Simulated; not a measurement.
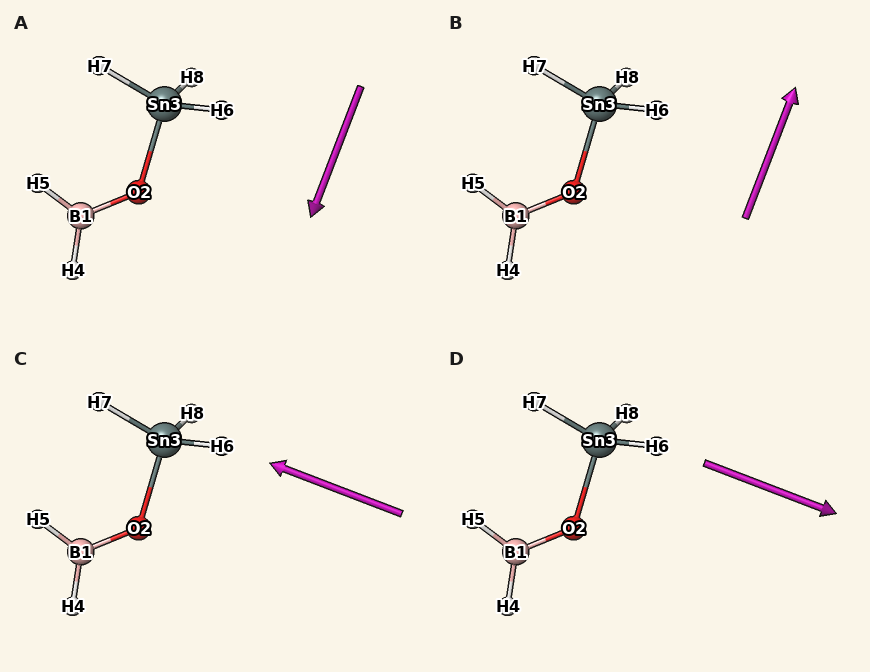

The same molecule four times, each with an arrow. Computed geometry: PBE0-D4/def2-TZVP optimisation. No frequency run is at hand to confirm it as a minimum. Level of theory: RKS PBE0-D4/def2-TZVP, core potentials on Sn.

> Which arrow points along the dipole moment, from the negative to the positive end?

B. The dipole moment is 2.63 D; it points from the side of H4 to the side of H6, H7, H8 (the outermost atoms at the two ends).

Cost: the PBE0-D4/def2-TZVP run behind this (8 atoms in its input) took 20 s on 2 threads of Arm Neoverse V1. The host was shared with other jobs. The program was a development build.
